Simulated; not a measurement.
**Geometry relaxation, with input and output: PaH₂ (part 2 of 2)**

Continued. System: PaH₂ (3 atoms in the cell). Method: DFT PBEsol, scalar-relativistic, plane waves, PAW, spin-polarised; cutoff 420 eV, 12×12×12 k-mesh, Gaussian smearing of 0.05 eV, collinear spins. The structure was built on a prototype by a generator; it need not be a known phase. It belongs to a series of runs on one base structure; here: volume × 1.040.

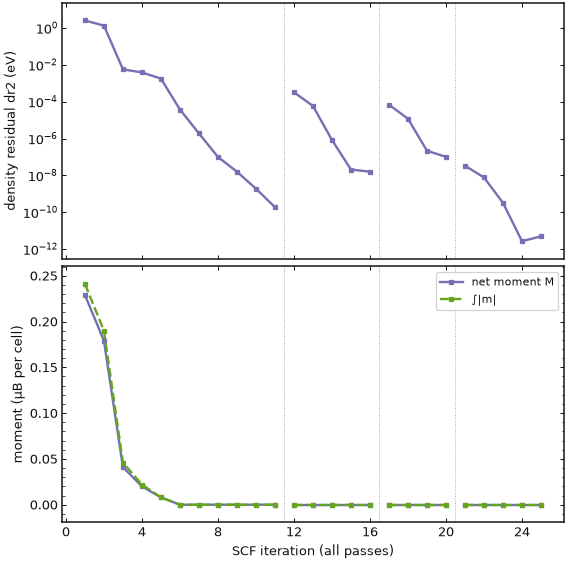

*Convergence of the self-consistent field: density residual dr2 and magnetic moment against the SCF iteration. The dotted lines part the SCF passes of the relaxation: geometry steps, rejected trials and re-solves on a re-selected basis.*

The passes take 11, 5, 4 and 5 iterations. The net moment goes from 0.2 to 0.0 μB per cell, and ∫|m| falls to zero.

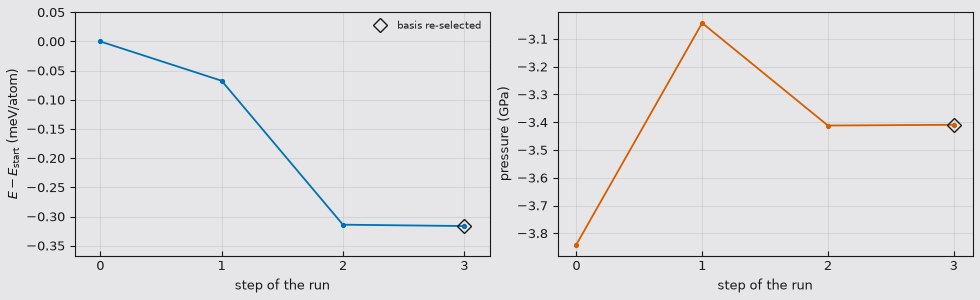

*Progress of the relaxation, step by step (the first geometry is step 0 here and step 1 in the log).*

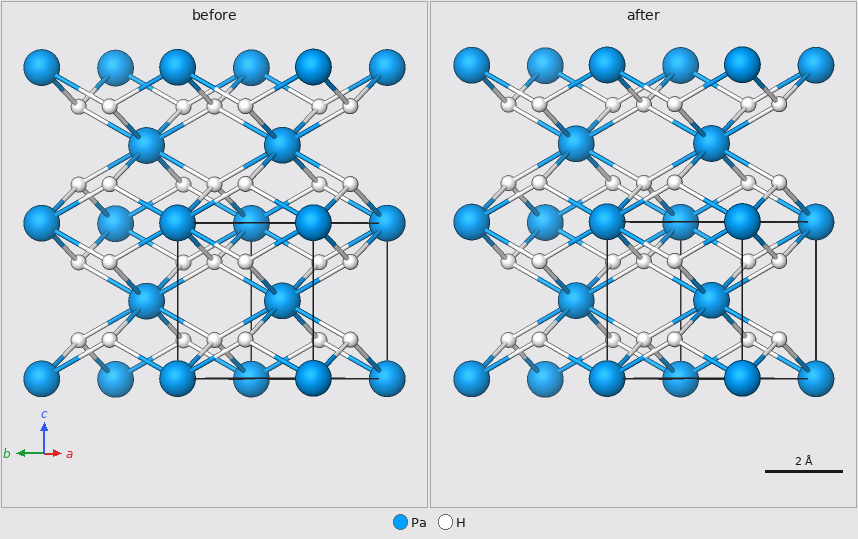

*Before (left) and after (right) the relaxation, at one scale (ball-and-stick view of the cell 2 times as large as that of the calculation, set on its symmetry axes, repeated 1 × 2 × 2, seen at an oblique angle).*

The energy falls by 0.3 meV per atom in 2 geometry steps. All forces vanish by symmetry, so only the cell relaxes. Pressure: −3.84 GPa at the start and −3.41 GPa at the end. The atoms keep their places relative to the cell (all moves are under 0.005 Å). The drawn cell changes at constant volume: a = b 4.043 → 4.028 Å (−0.4 %), c 4.071 → 4.101 Å (+0.7 %). The space group stays I4/mmm (No. 139). A last SCF at the same geometry on a re-selected plane-wave basis shifts the energy by next to nothing (0.0 meV per atom). (Atoms are counted from 1 in the order of the input.)

```
basis re-selected at this cell: Δ(F+E_penalty+E_count) = -6.716e-6 eV, ΔP = +0.003 GPa vs the last step (what re-selecting the basis moved, of the pressure what is left beyond the Pulay correction that the steps carried, after the strain that the cell walked since its last selection, with what the two solves' SCF thresholds leave and, on support functions, any second-order correction that the steps lacked; it is no measure of the basis error at this ecutwfc). This SCF's stress stands 1.59e-2 GPa from its target on what of the cell is left free (relax.cell.stress_tol is 1.00e-1 GPa) and its largest allowed force component is 1.63e-19 eV/Å (relax.f_tol is 1.00e-2 eV/Å): within both
SCF converged after 5 iterations
Magnetization: 0.0000 μB (7.5000 up, 7.5000 down)
Absolute magnetization: 0.0000 μB (∫|ρ↑−ρ↓|, with the PAW one-centre terms)
Spin contamination: 0.0000 ħ² per cell (⟨S²⟩ above its minimum at these occupations)
Per-site moments (μB) at R_I (Å): [(1.823202211492657e-7, 0.9322721388249504), (-2.8778367861186956e-10, 0.8458131284690414), (-2.8778368896528335e-10, 0.8458131284690414)]
Free energy (F): -13499.086766 eV
Harris-Foulkes:  -13499.086766 eV  (|F-HF|=1.82e-12)
Internal energy: -13499.083440 eV  (E = F + TS)
E sigma→0 (E₀):  -13499.085103 eV
Entropy (-TS):   -0.003326 eV (-1.109 meV/atom)
Fermi energy:    15.490940 eV
--- Per-component energies (eV) ---
  E_band       = 14.649293
  E_kinetic    = 276.678774
  E_local      = -375.070773  (includes V_loc(G=0)·N_el)
  E_nonlocal   = 192.240545
  E_hartree    = 113.355424
  E_xc         = -253.132022
  E_vxc        = -203.616578  (∫ρ·V_xc dr)
  E_paw        = -12280.388971  (= ΣΔE_a)
  E_vpaw       = -102.291166  (= ΣTr[D̂ρ^β])
  E_aug_tail   = -0.002315  (compensation charges beyond the density's cutoff)
  E_ewald      = -1172.921864
  E_core_change = 0.157762  (= ΣΔE_core)
  E_smearing   = -0.003326  (= −TS)
  E_closure    = -0.000000  (closes the sum)
  Σ components = -13499.086766   (vs F -13499.086766, Δ=0.00e0)
--- Forces (eV/Å), atoms counted from 1 ---
  atom   1  Pa     0.00000000     0.00000000     0.00000000
  atom   2  H      0.00000000     0.00000000    -0.00000000
  atom   3  H     -0.00000000     0.00000000     0.00000000
  max |Σ_I F_I| component: 1.58e-30 eV/Å
--- Stress (GPa, compression-positive) ---
       -3.401209       0.000000       0.000000
        0.000000      -3.401209      -0.000000
        0.000000      -0.000000      -3.425091
  P = ⅓ Tr σ = -3.4092 GPa (-34.092 kbar)
--- Band table (eV; the first three rows and the last of 326) ---
  k-point 0 ↑: bands = ["-26.6233", "-2.2373", "-2.2373", "-2.0724", "6.8742", "12.1972", "15.4340", "15.4340", "16.0496", "16.0496", "16.7008", "16.8457", "16.8457", "16.8982", "17.3492", "18.0653", "18.5599"]
  k-point 1 ↑: bands = ["-26.6116", "-2.4339", "-2.2412", "-2.1186", "7.2034", "12.0487", "15.2160", "15.4285", "16.0346", "16.1082", "16.5129", "16.7485", "16.9696", "17.0824", "17.5741", "18.2728", "18.5858"]
  k-point 2 ↑: bands = ["-26.5794", "-2.9216", "-2.2521", "-2.2421", "8.0734", "11.6917", "14.6758", "15.4210", "16.0243", "16.2268", "16.3397", "16.6065", "17.0280", "17.2723", "18.3451", "18.7109", "18.8348"]
  k-point 162 ↓: bands = ["-26.3285", "-3.6064", "-3.4950", "-3.4950", "7.6519", "12.5097", "13.7423", "15.6867", "16.0241", "16.0241", "16.9334", "17.0688", "17.0688", "18.8162", "22.1810", "22.1810", "22.6269"]
--- Relaxed structure (3 steps of the walk, 3 accepted, 1 SCFs on fresh bases) ---
  F+E_penalty+E_count = -13499.08676550 eV   max|allowed force component| = 1.626e-19 eV/Å   (the final SCF, on the basis selected at the relaxed cell)
  cell:  # Å, volume = 33.2728 Å³
    - [-2.0141375494218474, 2.0141375494218474, 2.050456069015858]
    - [2.0141375494218474, -2.0141375494218474, 2.050456069015858]
    - [2.0141375494218474, 2.0141375494218474, -2.050456069015858]
  atoms:
    - { symbol: Pa, position: [3.5929609622489784e-35, 2.9785365981073597e-34, 3.731937035241955e-34] }
    - { symbol: H, position: [0.7499999999999998, 0.25000000000000006, 0.4999999999999999] }
    - { symbol: H, position: [0.25000000000000006, 0.7499999999999998, 0.4999999999999999] }
--- Löwdin populations: 3 sites ---
  site symbol       q [e]    m [muB]
     0     Pa     13.0952     0.0000
     1      H      0.9377    -0.0000
     2      H      0.9377    -0.0000
  spilling = 0.001958 (of n_electrons = 15.000000)
```

### File populations.tsv
```
# site	symbol	l	j	q_up	q_dn
# orbitals = lowdin
# n_electrons = 15.000000
# spilling = 0.001958
# projection_atom_Pa: [Xe 4f14 5d10] 5f2 6s2 6p6 6d1 7s2
0	Pa	0_6S	-	0.932431	0.932431
0	Pa	0_7S	-	0.234342	0.234342
0	Pa	1_6P	-	2.958999	2.958999
0	Pa	2_6D	-	1.613694	1.613694
0	Pa	3_5F	-	0.808127	0.808127
1	H	0_1S	-	0.468860	0.468860
2	H	0_1S	-	0.468860	0.468860
```

### Trajectory as extended XYZ (Å, eV, eV/Å), 4 frames, from step=1 to step=4
```
3
Lattice="-2.0216 2.0216 2.0353 2.0216 -2.0216 2.0353 2.0216 2.0216 -2.0353" Properties=species:S:1:pos:R:3:forces:R:3 step=1 energy=-13499.08582 pressure_GPa=-3.84
Pa    0.0000    0.0000    0.0000    0.0000   0.0000   0.0000
H     0.0000    2.0216    1.0177    0.0000   0.0000   0.0000
H     2.0216    0.0000    1.0177    0.0000   0.0000   0.0000
3
Lattice="-2.0078 2.0078 2.0635 2.0078 -2.0078 2.0635 2.0078 2.0078 -2.0635" Properties=species:S:1:pos:R:3:forces:R:3 step=2 energy=-13499.08602 pressure_GPa=-3.04
Pa    0.0000    0.0000    0.0000    0.0000   0.0000   0.0000
H     0.0000    2.0078    1.0317    0.0000   0.0000   0.0000
H     2.0078    0.0000    1.0317    0.0000   0.0000   0.0000
3
Lattice="-2.0141 2.0141 2.0505 2.0141 -2.0141 2.0505 2.0141 2.0141 -2.0505" Properties=species:S:1:pos:R:3:forces:R:3 step=3 energy=-13499.08676 pressure_GPa=-3.41
Pa    0.0000    0.0000    0.0000    0.0000   0.0000   0.0000
H     0.0000    2.0141    1.0252    0.0000   0.0000   0.0000
H     2.0141    0.0000    1.0252    0.0000   0.0000   0.0000
3
Lattice="-2.0141 2.0141 2.0505 2.0141 -2.0141 2.0505 2.0141 2.0141 -2.0505" Properties=species:S:1:pos:R:3:forces:R:3 step=4 energy=-13499.08677 pressure_GPa=-3.41
Pa    0.0000    0.0000    0.0000    0.0000   0.0000   0.0000
H     0.0000    2.0141    1.0252    0.0000   0.0000   0.0000
H     2.0141    0.0000    1.0252    0.0000   0.0000   0.0000
```

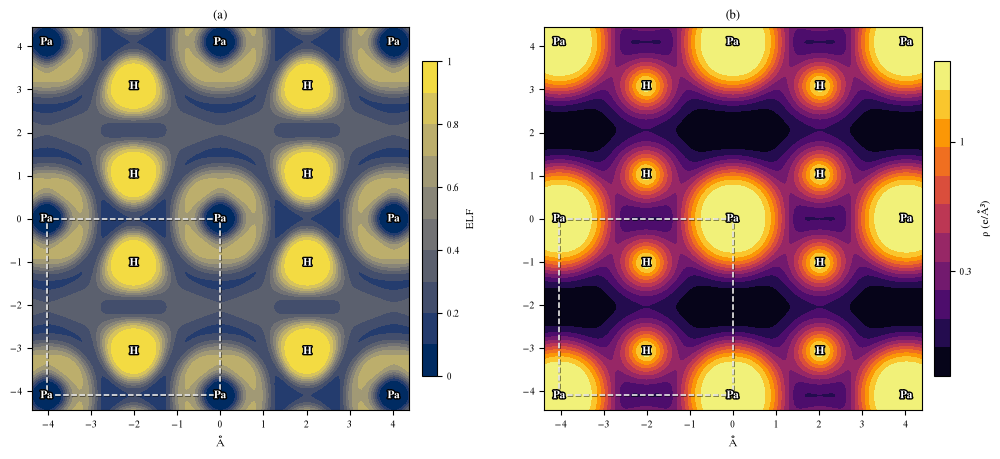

*(a) ELF; (b) valence pseudo-density on the (010) plane of the conventional cell.*

The section cuts through Pa and H sites. Pa–H (2.26 Å): the density is about 0.59 e/Å³ at the midpoint, with its minimum of 0.33 e/Å³ about 1.4 Å from Pa; the ELF climbs to about 1 towards the hydrogen. Away from the nuclei the density in this plane falls to 0.11 e/Å³ at its lowest. The strong features right at Pa lie inside the PAW spheres (semicore, d or f shells) and say nothing about bonding. In a PAW calculation such maps are meaningful between the atoms, not at the nuclei.

This output came from the following input.

### The input
```yaml
crystal:
  lattice:
    - [-2.0215988118, 2.0215988118, 2.035348464]
    - [2.0215988118, -2.0215988118, 2.035348464]
    - [2.0215988118, 2.0215988118, -2.035348464]
  atoms:
    - { symbol: Pa, position: [0.0, 0.0, 0.0], spin: 0.05 }
    - { symbol: H, position: [0.75, 0.25, 0.5] }
    - { symbol: H, position: [0.25, 0.75, 0.5] }
basis:
  ecutwfc: 420
  ecutrho_ratio: 4
kpoints:
  mp_grid: { grid: [12, 12, 12] }
hamiltonian:
  xc: pbesol
scf:
  occupations: { method: gaussian, width: 0.05 }
output:
  forces: true
  stress: true
  eigenvalues: true
  populations: true
  write_density: true
  write_potential: true
  elf: true
  volumetric_format: npy
magnetization:
  spin_polarized: true
relax:
  f_tol: 0.01
  max_steps: 40
  cell: { stress_tol: 0.1, fix: [volume] }
```

Launched with:
```bash
dft run input.yaml --threads 4 --pin off --max-ram 4096MiB --backend cpu --events-out ev --progress --plain --runs-dir out
```

### Key numbers

| quantity | value |
| --- | --- |
| outcome | converged |
| space group (tolerance 0.01 Å) | I4/mmm (139) |
| electrons treated | 15 |
| free energy | −13499.0868 eV |
| Fermi energy | 15.491 eV |
| gap on the k-point mesh | none (metallic) |
| net moment of the cell | 0.00 μB |
| integrated absolute moment | 0.00 μB |
| pressure | −3.41 GPa |
| final volume | 33.27 Å³ |
| largest force (length of the vector) at the end | under 0.001 eV/Å |
| final cell | a = 3.510 Å, b = 3.510 Å, c = 3.510 Å, α = 109.96°, β = 109.96°, γ = 108.50° |
| hardware | 4 threads of Arm Neoverse N1, 16 GiB of memory available, shared host |
| wall time | 21 s (CPU time 78 s) |
| peak memory | 0.5 GiB |

### Notes

Warnings of the run: starting moments were lost or changed. Spin–orbit coupling is left out, which matters for Pa.
